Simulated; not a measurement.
# Ionisation energy of 1T-CoCl₂ under honeycomb BeS

1T-CoCl₂ under honeycomb BeS between vacuum on both sides (r²SCAN-D4, 18 × 18 k-points in the plane). The curve is the electrostatic potential energy of an electron, averaged over planes parallel to the surface; zero is the valence edge.

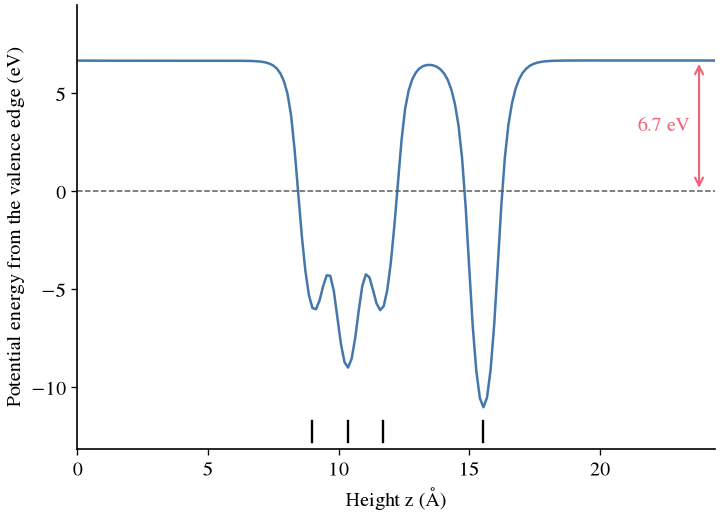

Away from the layers the potential is flat, and its height above the valence edge is the ionisation energy: 6.7 eV on both faces. The ticks at the foot mark the four atomic layers, 6.5 Å from the first to the last. Near the atoms the curve depends on how their cores are smoothed; only its flat parts count here. Both sheets share one cell in the plane, so at least one of them is strained.

Values given without a source come from calculations.

The run (SCF, bands and DOS, r2SCAN-D4, spin-polarised, BeCoSCl2, 5 atoms, k-mesh 18×18×1, cutoff 500 eV) took 71 s on 4 threads of AMD EPYC 9R14 (Zen 4), shared host.
